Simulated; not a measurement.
# doublet [C7H8]+: levels of theory compared

We compute a comparison of 6 runs (UBHLYP/6-31G*, UCAM-B3LYP/6-31G*, UPBE/6-31G*, UPBE0/6-31G*, UB3LYP/6-31G*, UMP2/6-31G*) of doublet [C7H8]+. 

The results are computed with an electronic-structure code.

23 further runs of the same task are left out: 23 set aside as unsound or not needed. Runs told in other sessions of the task aren't counted.

### 1 The system as given

[C7H8]+: 15 atoms, total charge +1, spin state doublet. As SMILES of the parent species, `C1=CC=CCC=C1`. The coordinates come from a PBE0-D4/def2-TZVP relaxation. That shape belongs to the parent species and isn't relaxed for this state.

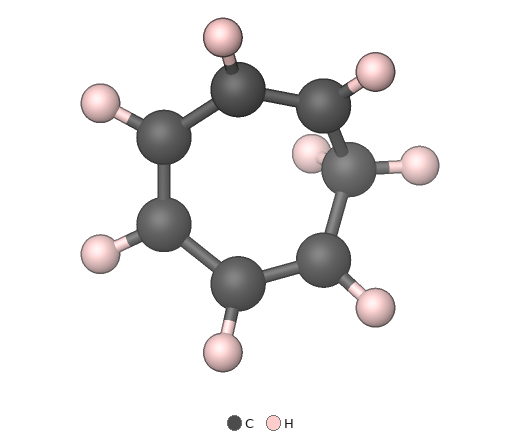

Viewed from a chosen angle; carbon dark grey, hydrogen pink.

### 2 A single-point energy at UBHLYP/6-31G(d) (spherical functions) (run 1)

run.yaml

```yaml
crystal:
  periodic: [false, false, false]
  atoms:
    - {symbol: C, position_ang: [-0.835120, -0.078770, 1.392580]}
    - {symbol: C, position_ang: [0.472550, -0.428390, 1.495360]}
    - {symbol: C, position_ang: [1.333660, -0.768530, 0.397280]}
    - {symbol: C, position_ang: [1.245670, -0.249970, -0.838600]}
    - {symbol: C, position_ang: [0.327950, 0.892080, -1.137990]}
    - {symbol: C, position_ang: [-1.067850, 0.368570, -1.020440]}
    - {symbol: C, position_ang: [-1.580730, 0.010660, 0.168220]}
    - {symbol: H, position_ang: [-1.400940, 0.004360, 2.316380]}
    - {symbol: H, position_ang: [0.863310, -0.601020, 2.494350]}
    - {symbol: H, position_ang: [2.093760, -1.520590, 0.591580]}
    - {symbol: H, position_ang: [1.859820, -0.655060, -1.636960]}
    - {symbol: H, position_ang: [0.516290, 1.305270, -2.128780]}
    - {symbol: H, position_ang: [0.482450, 1.687460, -0.398080]}
    - {symbol: H, position_ang: [-1.678030, 0.290820, -1.915020]}
    - {symbol: H, position_ang: [-2.632790, -0.256880, 0.220090]}
basis:
  gaussian:
    orbitals: 6-31G_st_-spherical.json
total_charge: 1
magnetization:
  spin_polarized: true
  initial_magnetization: 1
hamiltonian:
  xc: {name: BHLYP}
accuracy: high
output: {orbitals: {seedname: orbitals}}
```

The basis set 6-31G* is read from a file made from the Basis Set Exchange's data (not shown).

Started as:

```bash
dft run run.yaml --threads 1 --pin off --max-ram 3480MiB --events-out events.jsonl --progress --plain --runs-dir runs
```

What it wrote:

```text
Warning: RAYON_NUM_THREADS=1 ignored (pool sized by the plan → 1); use --threads N
Functional definition: BHLYP
  name "BHLYP"
  parameter a = 0.5
  exchange = (1 - a)*b88_x + a*exact_x
  correlation = lyp_c
2920 factors; integrals over basis functions are off by at most 3.1e-9 eV
mean field evaluation 1: about -7369.0676 eV, gradient 3.4e1 eV
mean field evaluation 2: about -7372.2014 eV, gradient 2.5e1 eV
mean field evaluation 4: about -7375.3510 eV, gradient 9.0e-1 eV
mean field evaluation 8: about -7375.3568 eV, gradient 1.4e-1 eV
mean field evaluation 16: about -7375.3573 eV, gradient 5.3e-4 eV
mean field evaluation 32: about -7375.3573 eV, gradient 9.7e-8 eV
mean field -7375.35732803 eV, -271.0393826084 hartree, gradient 1.8e-8 eV, S^2 0.803048; 2 other end points of the search recorded, 0 dependent functions left out
reference -7375.35735446 eV, -271.0393835795 hartree; 25, 24 occupied and 89, 90 virtual orbitals, 2920 factors
Total energy: -7375.35735446 eV, -271.0393835795 hartree
```

Wall time 60 s (1 thread of Arm Neoverse N1, shared host); peak memory 0.71 GiB.

### 3 The energy at UCAM-B3LYP/6-31G(d) (spherical functions) (run 2)

job.yaml

```yaml
crystal:
  periodic: [false, false, false]
  atoms:
    - {symbol: C, position_ang: [-0.835120, -0.078770, 1.392580]}
    - {symbol: C, position_ang: [0.472550, -0.428390, 1.495360]}
    - {symbol: C, position_ang: [1.333660, -0.768530, 0.397280]}
    - {symbol: C, position_ang: [1.245670, -0.249970, -0.838600]}
    - {symbol: C, position_ang: [0.327950, 0.892080, -1.137990]}
    - {symbol: C, position_ang: [-1.067850, 0.368570, -1.020440]}
    - {symbol: C, position_ang: [-1.580730, 0.010660, 0.168220]}
    - {symbol: H, position_ang: [-1.400940, 0.004360, 2.316380]}
    - {symbol: H, position_ang: [0.863310, -0.601020, 2.494350]}
    - {symbol: H, position_ang: [2.093760, -1.520590, 0.591580]}
    - {symbol: H, position_ang: [1.859820, -0.655060, -1.636960]}
    - {symbol: H, position_ang: [0.516290, 1.305270, -2.128780]}
    - {symbol: H, position_ang: [0.482450, 1.687460, -0.398080]}
    - {symbol: H, position_ang: [-1.678030, 0.290820, -1.915020]}
    - {symbol: H, position_ang: [-2.632790, -0.256880, 0.220090]}
basis:
  gaussian:
    orbitals: 6-31G_st_-spherical.json
total_charge: 1
magnetization:
  spin_polarized: true
  initial_magnetization: 1
hamiltonian:
  xc: {name: CAM-B3LYP}
accuracy: high
output: {orbitals: {seedname: orbitals}}
```

The basis set 6-31G* is read from a file made from the Basis Set Exchange's data (not shown).

Started as:

```bash
dft run job.yaml --threads 1 --pin off --max-ram 3480MiB --events-out events.jsonl --progress --plain --runs-dir runs
```

What it wrote, shortened:

```text
Warning: RAYON_NUM_THREADS=1 ignored (pool sized by the plan → 1); use --threads N
Functional definition: CAM-B3LYP
  name "CAM-B3LYP"
[...]
2920 factors; integrals over basis functions are off by at most 3.1e-9 eV
508 factors; integrals over basis functions are off by at most 2.1e-9 eV
[...]
mean field -7375.30069343 eV, -271.0373013251 hartree, gradient 5.9e-8 eV, S^2 0.784862; 2 other end points of the search recorded, 0 dependent functions left out
reference -7375.30071168 eV, -271.0373019958 hartree; 25, 24 occupied and 89, 90 virtual orbitals, 2920 factors
Total energy: -7375.30071168 eV, -271.0373019958 hartree
```

It took 71 s on 1 thread of Arm Neoverse N1, shared host; peak memory 0.81 GiB.

Runs 3 to 5 aren't shown in full; the table further down has their settings and results.

### 4 A single-point energy at UMP2/6-31G(d) (spherical functions) (run 6)

molecule.yaml

```yaml
basis:
  gaussian:
    orbitals: 6-31G_st_-spherical.json
crystal:
  periodic: [false, false, false]
  atoms:
    - {symbol: C, position_ang: [-0.835120, -0.078770, 1.392580]}
    - {symbol: C, position_ang: [0.472550, -0.428390, 1.495360]}
    - {symbol: C, position_ang: [1.333660, -0.768530, 0.397280]}
    - {symbol: C, position_ang: [1.245670, -0.249970, -0.838600]}
    - {symbol: C, position_ang: [0.327950, 0.892080, -1.137990]}
    - {symbol: C, position_ang: [-1.067850, 0.368570, -1.020440]}
    - {symbol: C, position_ang: [-1.580730, 0.010660, 0.168220]}
    - {symbol: H, position_ang: [-1.400940, 0.004360, 2.316380]}
    - {symbol: H, position_ang: [0.863310, -0.601020, 2.494350]}
    - {symbol: H, position_ang: [2.093760, -1.520590, 0.591580]}
    - {symbol: H, position_ang: [1.859820, -0.655060, -1.636960]}
    - {symbol: H, position_ang: [0.516290, 1.305270, -2.128780]}
    - {symbol: H, position_ang: [0.482450, 1.687460, -0.398080]}
    - {symbol: H, position_ang: [-1.678030, 0.290820, -1.915020]}
    - {symbol: H, position_ang: [-2.632790, -0.256880, 0.220090]}
total_charge: 1
magnetization:
  spin_polarized: true
  initial_magnetization: 1
correlation:
  method: mp2
  frozen_orbitals: {C: 1, H: 0}
accuracy: high
```

The basis set 6-31G* is read from a file made from the Basis Set Exchange's data (not shown).

Started as:

```bash
dft run molecule.yaml --threads 1 --pin off --max-ram 3480MiB --events-out events.jsonl --progress --plain --runs-dir runs
```

What it wrote:

```text
Warning: RAYON_NUM_THREADS=1 ignored (pool sized by the plan → 1); use --threads N
Functional definition: HF
  name "HF"
  exchange = exact_x
  correlation = 0
2920 factors; integrals over basis functions are off by at most 3.1e-9 eV
mean field evaluation 1: about -7326.9180 eV, gradient 2.6e1 eV
mean field evaluation 2: about -7326.9202 eV, gradient 2.6e1 eV
mean field evaluation 4: about -7331.1451 eV, gradient 3.1e0 eV
mean field evaluation 8: about -7331.4235 eV, gradient 3.1e-1 eV
mean field evaluation 16: about -7331.4289 eV, gradient 1.3e-7 eV
mean field -7331.42894944 eV, -269.4250444709 hartree, gradient 2.1e-8 eV, S^2 1.018442; 2 other end points of the search recorded, 0 dependent functions left out
7 core orbitals not correlated: weight in the atoms' cores, before any rotation towards them, 1.000 or more for the frozen orbitals, at most 0.000 for the correlated occupied ones
reference -7331.42894944 eV, -269.4250444709 hartree; 18, 17 occupied and 89, 90 virtual orbitals, 2920 factors
second order -22.36589514 eV of doubles, -0.00000000 eV of singles
Total energy: -7353.79484458 eV, -270.2469759571 hartree
```

Wall time 27 s (1 thread of Arm Neoverse N1, shared host); peak memory 0.56 GiB.

### 5 Overview of the runs

```csv
run,level,Cartesian functions,frozen core orbitals,energy (Eh),HOMO energy (eV),LUMO energy (eV),⟨S²⟩,wall time
1,UBHLYP/6-31G* (spherical functions),no,–,-271.039384,-13.43,-8.92,0.803,60 s
2,UCAM-B3LYP/6-31G* (spherical functions),no,–,-271.037302,-13.80,-8.87,0.785,71 s
3,UPBE/6-31G* (spherical functions),no,–,-270.840847,-11.49,-10.80,0.757,50 s
4,UPBE0/6-31G* (spherical functions),no,–,-270.876503,-12.62,-9.98,0.775,63 s
5,UB3LYP/6-31G* (Cartesian functions),yes,–,-271.215113,-12.30,-10.14,0.767,57 s
6,UMP2/6-31G* (spherical functions),no,7,-270.246976,–,–,1.018,27 s
```

### 6 What came out

| quantity | value |
| --- | --- |
| run 6: total energy | -270.24698 Eh |
| run 6: correlation energy (7 core orbitals frozen) | -821.9 mEh |
| run 6: ⟨S²⟩ of the reference determinant | 1.018 |

**Reading.** Totals of different functionals can't be ranked against each other. Spin contamination of the reference: run 6 ⟨S²⟩ = 1.02. All runs together took 5.5 min, the longest 71 s.
